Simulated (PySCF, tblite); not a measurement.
**C₈H₁₂BN: geometry, infrared bands and NMR shifts**

Wanted: the infrared bands and NMR shifts of C₈H₁₂BN (`CB(C)[C@@H]1C=CC[C@@H]1C#N`), by calculation.

Programs: tblite 0.8.0 and PySCF 2.14.0, with density-fitted response routines of our own. Each step states its level of theory. These are calculated values for one molecule in the gas phase, unless marked as measured. Atoms count from 0, in the outputs and in this text.

### Step 1. Starting geometry

22 atoms, charge 0, multiplicity 1; geometry from: force field or distance geometry start.

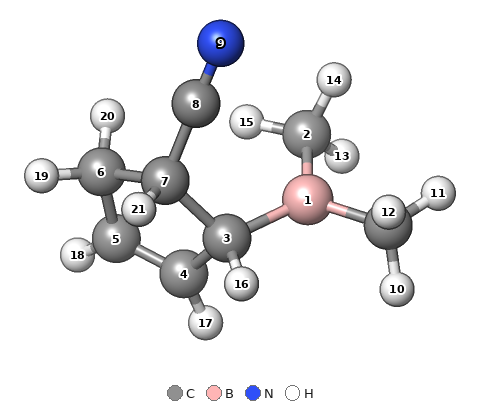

As it starts; carbon grey, boron pink, nitrogen blue, hydrogen white, atoms numbered.

### Step 2. Optimising the geometry with GFN2-xTB

The job: settings as JSON, then the geometry in Å.

```
{"job": {"kind": "relax", "xc": "GFN2-xTB", "basis": "xTB"}, "charge": 0, "multiplicity": 1}
C     -2.301700     1.309200     0.569800
B     -1.197500     0.349100    -0.026500
C     -1.601100    -1.103900    -0.545100
C      0.344200     0.847600    -0.054100
C      0.860700     0.765100    -1.434400
C      1.825600    -0.126700    -1.578000
C      2.140400    -0.817600    -0.300800
C      1.374000    -0.005700     0.758000
C      0.801800    -0.874000     1.809800
N      0.345400    -1.546500     2.640300
H     -2.340000     2.246800    -0.025200
H     -3.309400     0.820200     0.527200
H     -2.075700     1.554400     1.636900
H     -2.335400    -0.991500    -1.379900
H     -2.079900    -1.667000     0.279500
H     -0.726600    -1.652900    -0.905900
H      0.388100     1.898600     0.305400
H      0.470800     1.345700    -2.269700
H      2.304200    -0.352900    -2.517800
H      3.237900    -0.800000    -0.091700
H      1.780900    -1.866300    -0.357800
H      2.083100     0.687700     1.247400
```

Run with:

```bash
OMP_NUM_THREADS=1 python probes_run.py task.json out
```

One launch serves the whole session: the jobs run in the order shown.

Output:

```text
step      E/eV     max force
  0    -743.53034    2.327
  1    -743.59374    5.139
  2    -743.66480    1.690
  3    -743.72227    0.723
  4    -743.73937    0.330
  5    -743.75089    0.437
  6    -743.75554    0.228
  7    -743.75958    0.125
  8    -743.76252    0.122
  9    -743.76375    0.080
 10    -743.76457    0.073
 11    -743.76514    0.086
 12    -743.76576    0.085
 13    -743.76646    0.096
 14    -743.76719    0.073
 15    -743.76785    0.063
 16    -743.76847    0.059
 17    -743.76913    0.075
 18    -743.76984    0.068
 19    -743.77048    0.049
 20    -743.77094    0.050
 21    -743.77125    0.055
 22    -743.77152    0.047
 23    -743.77182    0.042
 24    -743.77210    0.038
 25    -743.77235    0.036
 26    -743.77256    0.036
 27    -743.77278    0.033
 28    -743.77305    0.040
 29    -743.77334    0.042
 30    -743.77362    0.046
 31    -743.77392    0.044
 32    -743.77424    0.042
 33    -743.77456    0.040
 34    -743.77478    0.029
 35    -743.77491    0.028
 36    -743.77502    0.032
 37    -743.77515    0.031
 38    -743.77530    0.029
 39    -743.77540    0.022
 40    -743.77548    0.022
 41    -743.77556    0.020
 42    -743.77567    0.025
 43    -743.77581    0.028
 44    -743.77591    0.021
 45    -743.77599    0.022
 46    -743.77607    0.021
 47    -743.77618    0.027
 48    -743.77633    0.032
 49    -743.77647    0.024
 50    -743.77657    0.021
 51    -743.77666    0.022
 52    -743.77677    0.029
 53    -743.77689    0.028
 54    -743.77702    0.026
 55    -743.77715    0.033
 56    -743.77732    0.033
 57    -743.77751    0.031
 58    -743.77768    0.027
 59    -743.77781    0.025
 60    -743.77797    0.036
 61    -743.77820    0.055
 62    -743.77849    0.058
 63    -743.77873    0.036
 64    -743.77888    0.030
 65    -743.77899    0.028
 66    -743.77913    0.048
 67    -743.77932    0.064
 68    -743.77958    0.047
 69    -743.77999    0.032
 70    -743.78016    0.034
 71    -743.78060    0.044
 72    -743.78091    0.044
 73    -743.78116    0.049
 74    -743.78144    0.034
 75    -743.78174    0.035
 76    -743.78200    0.036
 77    -743.78224    0.028
 78    -743.78238    0.025
 79    -743.78250    0.025
 80    -743.78260    0.016
 81    -743.78267    0.025
 82    -743.78273    0.017
 83    -743.78278    0.020
 84    -743.78288    0.017
 85    -743.78295    0.017
 86    -743.78303    0.017
 87    -743.78309    0.016
 88    -743.78313    0.013
 89    -743.78317    0.013
 90    -743.78322    0.015
 91    -743.78327    0.025
 92    -743.78335    0.029
 93    -743.78346    0.031
 94    -743.78359    0.025
 95    -743.78371    0.022
 96    -743.78379    0.022
 97    -743.78390    0.025
 98    -743.78401    0.026
 99    -743.78412    0.024
100    -743.78422    0.024
101    -743.78434    0.021
102    -743.78445    0.019
103    -743.78453    0.015
104    -743.78458    0.013
105    -743.78461    0.039
106    -743.78463    0.048
107    -743.78467    0.012
108    -743.78470    0.023
109    -743.78473    0.034
110    -743.78478    0.024
111    -743.78483    0.016
112    -743.78488    0.016
113    -743.78491    0.019
114    -743.78496    0.013
115    -743.78500    0.016
116    -743.78506    0.018
117    -743.78513    0.023
118    -743.78523    0.022
119    -743.78535    0.022
120    -743.78546    0.018
121    -743.78553    0.017
122    -743.78558    0.013
123    -743.78561    0.013
124    -743.78565    0.014
125    -743.78571    0.027
126    -743.78580    0.037
127    -743.78591    0.036
128    -743.78603    0.021
129    -743.78613    0.024
130    -743.78622    0.030
131    -743.78629    0.021
132    -743.78636    0.017
133    -743.78642    0.018
134    -743.78646    0.021
135    -743.78651    0.023
136    -743.78655    0.011
137    -743.78657    0.007
```

Hardware: 1 thread of Arm Neoverse V1, shared host.

The steps of the relaxation: (not every step is listed)

```csv
step,energy from step 0 (eV),largest force (eV/Å)
0,0.0000,2.3275
1,-0.0634,5.1390
2,-0.1345,1.6896
3,-0.1919,0.7230
4,-0.2090,0.3298
5,-0.2206,0.4367
6,-0.2252,0.2278
7,-0.2292,0.1251
8,-0.2322,0.1220
20,-0.2406,0.0499
32,-0.2439,0.0422
44,-0.2456,0.0207
56,-0.2470,0.0333
68,-0.2492,0.0474
80,-0.2523,0.0159
92,-0.2530,0.0291
104,-0.2542,0.0130
116,-0.2547,0.0177
128,-0.2557,0.0209
132,-0.2560,0.0172
133,-0.2561,0.0179
134,-0.2561,0.0214
135,-0.2562,0.0228
136,-0.2562,0.0108
137,-0.2562,0.0075
```

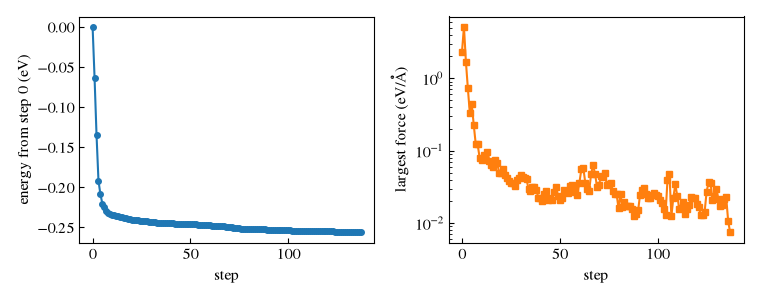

Energy and largest force along the relaxation.

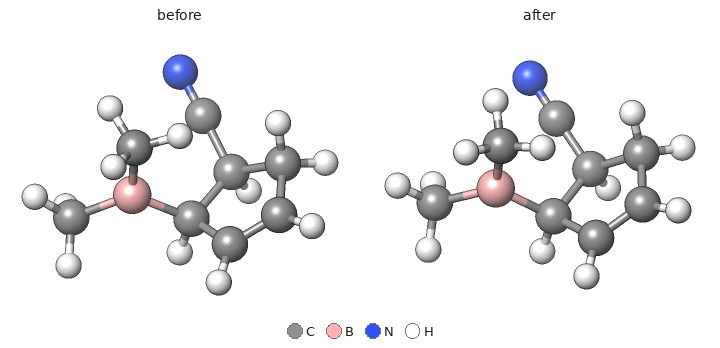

Before and after, at one scale.

Distances of close pairs at the start and the end, largest changes first:

```csv
bond,before (Å),after (Å),change (Å)
C7–C8,1.479,1.436,-0.043
C0–H11,1.121,1.087,-0.034
C2–H13,1.117,1.088,-0.029
C0–H12,1.118,1.091,-0.027
C6–H19,1.117,1.092,-0.026
C3–C4,1.476,1.502,+0.026
B1–C2,1.595,1.571,-0.024
C0–H10,1.111,1.090,-0.022
```

The next job starts from the end point, and lists it.

### Step 3. Infrared spectrum with GFN2-xTB

The job: settings as JSON, then the geometry in Å.

```
{"job": {"kind": "ir", "xc": "GFN2-xTB", "basis": "xTB"}, "charge": 0, "multiplicity": 1}
C     -2.248610     1.184919     0.712820
B     -1.172433     0.343330    -0.066605
C     -1.530426    -1.052123    -0.692946
C      0.327604     0.914729    -0.161757
C      0.928578     0.735090    -1.526256
C      1.848952    -0.212409    -1.569613
C      2.067366    -0.851059    -0.230530
C      1.311814     0.093054     0.733493
C      0.640804    -0.625897     1.780557
N      0.112177    -1.204351     2.614875
H     -2.284188     2.219413     0.372671
H     -3.255906     0.780628     0.658372
H     -1.975721     1.229475     1.768004
H     -2.513705    -1.060393    -1.159756
H     -1.580649    -1.785022     0.114234
H     -0.809026    -1.421261    -1.418380
H      0.364525     1.967844     0.134347
H      0.579367     1.319548    -2.359852
H      2.391618    -0.540232    -2.439322
H      3.124194    -0.936294     0.028784
H      1.639030    -1.858095    -0.212283
H      2.024226     0.778491     1.206622
```

Output:

```text
mode    cm-1     km/mol
  1      30.1      2.28
  2      42.8      0.61
  3      59.3      2.49
  4     100.0      3.76
  5     105.3      1.79
  6     160.1      1.44
  7     170.8      4.86
  8     243.7      2.50
  9     261.5      0.14
 10     320.1      0.15
 11     382.4      1.60
 12     431.5      0.05
 13     504.4      8.03
 14     538.5      5.89
 15     624.9      6.16
 16     692.2      0.48
 17     712.3      2.39
 18     753.3      3.10
 19     784.0     14.92
 20     833.8      2.36
 21     864.7     75.87
 22     872.5      6.53
 23     874.4     24.72
 24     884.7     38.40
 25     982.1      7.68
 26    1001.2      7.38
 27    1039.6      4.85
 28    1067.7      2.69
 29    1078.9      9.71
 30    1107.6      4.47
 31    1120.4     24.74
 32    1130.7     56.78
 33    1146.4    173.38
 34    1214.4     23.85
 35    1236.6     44.68
 36    1247.1     25.37
 37    1268.1     27.41
 38    1286.3      9.48
 39    1296.8      0.29
 40    1380.7     57.93
 41    1387.3     20.68
 42    1470.5      2.71
 43    1478.2      1.76
 44    1483.0      3.46
 45    1488.5      0.79
 46    1497.1      0.60
 47    1697.1      9.24
 48    2401.2    207.36
 49    2912.1      8.51
 50    2932.5     50.10
 51    2941.9     47.53
 52    2980.7     47.54
 53    2991.6      5.13
 54    2996.2     27.60
 55    3013.7     22.47
 56    3023.9     24.56
 57    3034.7     22.70
 58    3045.1     41.20
 59    3110.1     17.73
 60    3126.2     64.14
```

Hardware: 1 thread of Arm Neoverse V1, shared host.

Which atoms move in the most intense modes:

```csv
cm⁻¹,km/mol,atoms
865,75.9,"B1 16 %, H12 14 %"
1131,56.8,"B1 33 %, H16 15 %"
1146,173.4,"B1 45 %, C3 15 %"
1381,57.9,"H14 19 %, H13 16 %, H12 14 %, H10 13 %"
2401,207.4,"C8 60 %, N9 39 %"
2932,50.1,H16 80 %
2981,47.5,"H19 83 %, H20 11 %"
3126,64.1,"H17 49 %, H18 43 %"
```

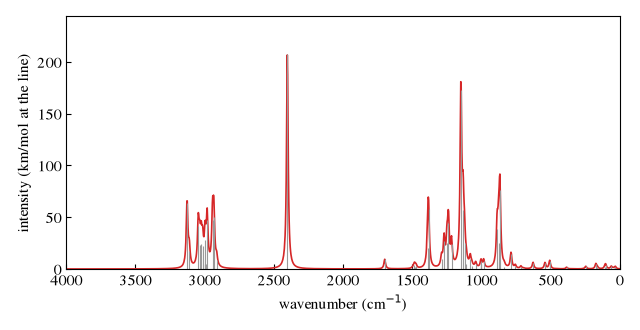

The infrared spectrum from these modes, unscaled. Lines are broadened to a width of 14 cm⁻¹ (Lorentzian).

### Step 4. Nuclear shieldings: PBE0/pcSseg-1

Settings changed since step 3:

```diff
@@ -1,2 +1,2 @@
-{"job": {"kind": "ir", "xc": "GFN2-xTB", "basis": "xTB"}, "charge": 0, "multiplicity": 1}
+{"job": {"kind": "nmr", "xc": "PBE0", "basis": "pcSseg-1"}, "charge": 0, "multiplicity": 1}
 C     -2.248610     1.184919     0.712820
```

Level: GIAO PBE0/pcSseg-1 NMR shielding, non-relativistic, gas phase.

Output:

```text
coarse grid: 18280 points
cycle   1  E = -390.9691200738  dE =  1.312e+00  |g| = 6.178e-01  |ddm| = 4.259e+00
cycle   2  E = -390.8520069114  dE =  1.171e-01  |g| = 9.706e-01  |ddm| = 1.364e+00
cycle   3  E = -391.0533066641  dE = -2.013e-01  |g| = 2.575e-01  |ddm| = 8.727e-01
cycle   4  E = -391.0677590125  dE = -1.445e-02  |g| = 4.442e-02  |ddm| = 2.107e-01
cycle   5  E = -391.0681771025  dE = -4.181e-04  |g| = 1.176e-02  |ddm| = 5.506e-02
cycle   6  E = -391.0682062589  dE = -2.916e-05  |g| = 4.482e-03  |ddm| = 1.574e-02
cycle   7  E = -391.0682110096  dE = -4.751e-06  |g| = 1.225e-03  |ddm| = 4.721e-03
final grid: 176328 points
cycle   8  E = -391.1241658551  dE = -5.835e-05  |g| = 9.304e-03  |ddm| = 4.696e-02
cycle   9  E = -391.1241581434  dE =  7.712e-06  |g| = 1.097e-02  |ddm| = 1.844e-02
cycle  10  E = -391.1241880804  dE = -2.994e-05  |g| = 1.398e-03  |ddm| = 1.028e-02
cycle  11  E = -391.1241884781  dE = -3.977e-07  |g| = 5.237e-04  |ddm| = 1.457e-03
cycle  12  E = -391.1241885312  dE = -5.307e-08  |g| = 1.861e-04  |ddm| = 4.422e-04
cycle  13  E = -391.1241885379  dE = -6.686e-09  |g| = 7.107e-05  |ddm| = 1.788e-04
cycle  14  E = -391.1241885390  dE = -1.153e-09  |g| = 1.566e-05  |ddm| = 7.603e-05
cycle  15  E = -391.1241885391  dE = -6.150e-11  |g| = 2.756e-06  |ddm| = 1.544e-05
converged SCF energy = -391.1241885391

GIAO shielding tensors (ppm)
atom      isotropic    diamagn.    paramagn.     s11        s22        s33       span
  0 C      169.144     253.065     -83.920    147.837    173.563    186.033     38.195
  1 B       10.868     188.609    -177.741    -58.391    -28.266    119.261    177.652
  2 C      173.603     254.071     -80.468    148.753    184.229    187.826     39.074
  3 C      134.348     249.648    -115.300    110.120    136.948    155.977     45.857
  4 C       44.680     255.161    -210.481    -62.738     56.460    140.319    203.057
  5 C       52.008     256.098    -204.090    -53.555     71.101    138.479    192.034
  6 C      142.399     248.807    -106.408    112.749    148.127    166.320     53.571
  7 C      158.992     249.173     -90.181    133.308    170.578    173.090     39.782
  8 C       58.803     262.893    -204.090    -60.281    -56.130    292.821    353.102
  9 N      -30.510     340.981    -371.491   -190.991   -183.811    283.273    474.264
 10 H       30.799      30.668       0.131     26.686     29.557     36.153      9.468
 11 H       30.413      30.578      -0.165     26.430     29.404     35.407      8.976
 12 H       30.480      31.498      -1.018     27.207     29.177     35.056      7.849
 13 H       30.730      30.470       0.259     26.344     28.981     36.864     10.520
 14 H       30.579      31.850      -1.271     26.904     29.303     35.530      8.626
 15 H       30.480      32.703      -2.223     25.628     31.571     34.241      8.612
 16 H       28.669      33.825      -5.156     25.753     26.833     33.422      7.669
 17 H       25.916      31.984      -6.068     24.324     26.426     26.999      2.675
 18 H       25.742      30.846      -5.104     24.529     24.809     27.889      3.359
 19 H       28.682      29.191      -0.509     24.315     26.805     34.926     10.611
 20 H       28.876      30.659      -1.782     25.996     27.491     33.141      7.145
 21 H       28.602      30.217      -1.616     24.810     26.019     34.976     10.166
```

It took 60 s on 1 thread of Arm Neoverse V1, shared host; peak memory 1.1 GiB.

The references, computed at this level on geometries of the same kind, shield at (ppm): ¹H TMS 31.72, ¹³C TMS 186.9, ¹⁵N NH3 267.7, ¹¹B BF3·OEt2 100.1. Their shielding less the atom's gives the shift. The references are single molecules in the gas phase, so shifts against H2O, NH3, PH3, H3PO4 or CFCl3 are not on the usual liquid scales and can be off by tens of ppm. Atoms listed in one row are averaged.

```csv
atoms,environment,σ (ppm),δ (ppm),δ scaled to CDCl3
C4,alkene CH,44.7,142.2,136.9
C5,alkene CH,52.0,134.9,129.8
C8,nitrile carbon,58.8,128.1,123.1
C3,allylic sp3 CH bonded to B,134.3,52.6,49.4
C6,allylic sp3 CH2,142.4,44.5,41.5
C7,sp3 CH α to a nitrile,159.0,27.9,25.3
"C0, C2",methyl carbon bonded to B,171.4,15.6,13.3
H18,hydrogen on an alkene CH,25.74,5.97,5.74
H17,hydrogen on an alkene CH,25.92,5.80,5.57
H21,hydrogen on an sp3 CH α to a nitrile,28.60,3.12,3.04
H16,hydrogen on an allylic sp3 CH bonded to B,28.67,3.05,2.98
H19,hydrogen on an allylic sp3 CH2,28.68,3.04,2.97
H20,hydrogen on an allylic sp3 CH2,28.88,2.84,2.78
"H10, H11, H12, H13, H14, H15",hydrogen on a methyl carbon bonded to B,30.58,1.14,1.18
B1,boron bonded to 3 C,10.9,89.2,–
N9,nitrile nitrogen,-30.5,298.2,–
```

The scaled column applies a straight-line fit of computed shieldings to shifts measured in CDCl3 (root-mean-square error 0.16 ppm for H, 1.9 ppm for C).

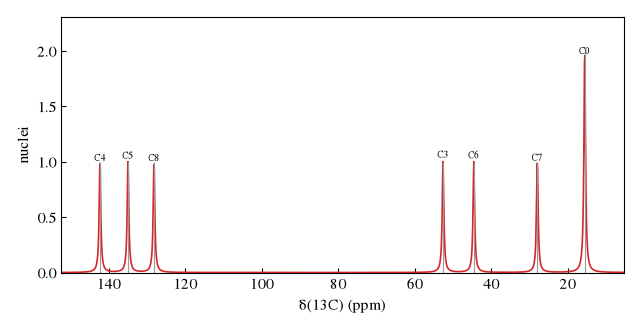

¹³C lines at the computed shifts, without couplings. Lines are broadened to a width of 0.51 ppm (Lorentzian).

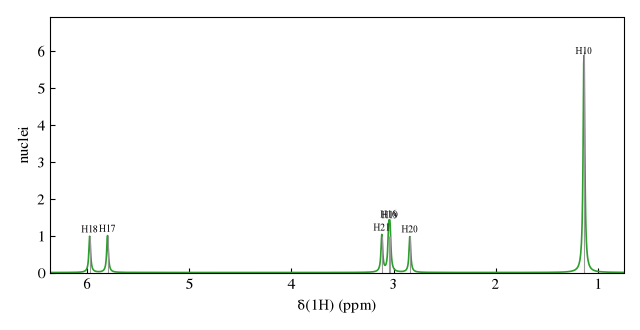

¹H lines at the computed shifts, without couplings. Lines are broadened to a width of 0.02 ppm (Lorentzian).

Charges from the same density, by scheme (e):

```csv
atoms,Mulliken,IAO,Hirshfeld,ESP fit
"C0, C2",-0.49,-0.58,-0.20,-0.72
B1,0.46,0.35,0.21,0.71
C3,-0.37,-0.25,-0.09,-0.06
C4,-0.07,-0.14,-0.04,-0.27
C5,-0.15,-0.17,-0.05,-0.21
C6,-0.11,-0.26,-0.06,0.01
C7,-0.24,-0.14,0.01,-0.10
C8,0.11,0.14,0.09,0.25
N9,-0.26,-0.26,-0.23,-0.44
```

Hirshfeld charges:

C0 -0.20; B1 0.21; C2 -0.20; C3 -0.09; C4 -0.04; C5 -0.05; C6 -0.06; C7 0.01; C8 0.09; N9 -0.23; H10 0.04; H11 0.04; H12 0.05; H13 0.04; H14 0.05; H15 0.03; H16 0.04; H17 0.05; H18 0.05; H19 0.05; H20 0.05; H21 0.06

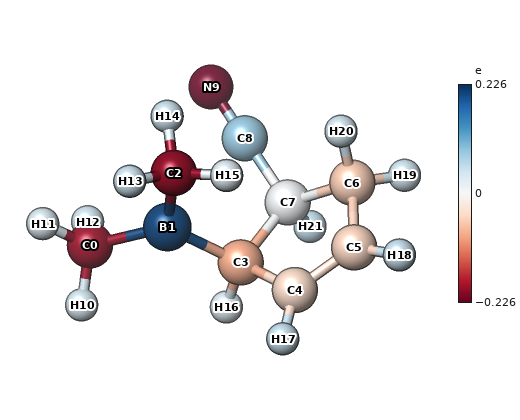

Hirshfeld charges, as colours on the atoms.

Mayer bond orders: C0–B1 1.07, B1–C2 1.10, B1–C3 0.87, C3–C4 1.03, C4–C5 1.87, C5–C6 1.04, C6–C7 0.97, C7–C8 0.99, C8–N9 3.01, C7–C3 0.97.

Ring of atoms C3, C4, C5, C6, C7: NICS(0) -2.6, NICS(1) -2.7, NICS(1)zz -4.2 ppm (means of both faces).

### Step 5. Results

| quantity | value |
| --- | --- |
| strongest single infrared mode (GFN2-xTB) | 2401 cm⁻¹, 207 km/mol |
| zero-point energy (GFN2-xTB) | 112.7 kcal/mol |
| ¹³C shifts against TMS (PBE0/pcSseg-1, means over atoms taken as alike) | 142.2, 134.9, 128.1, 52.6, 44.5, 27.9, 15.6 ppm |
| ¹H shifts against TMS (PBE0/pcSseg-1, means over atoms taken as alike) | 5.97, 5.80, 3.12, 3.05, 3.04, 2.84, 1.14 ppm |
| ¹¹B shifts against BF3·OEt2 (PBE0/pcSseg-1) | 89.2 ppm |
| ¹⁵N shifts against NH3 (PBE0/pcSseg-1) | 298.2 ppm |

What this shows: Over 137 steps the energy fell by 0.256 eV; of the close pairs, C7–C8 changed most, 1.479 to 1.436 Å. All 60 modes are real, so the xTB geometry is a minimum. The strongest single mode, at 2401 cm⁻¹, moves mainly C8 and N9. GFN2-xTB is a fitted tight-binding method: band positions and strengths are rough. Its intensities can rank the bands wrongly. At PBE0/pcSseg-1: Shielding is most anisotropic at N9 (span 474 ppm, paramagnetic term -371 ppm).
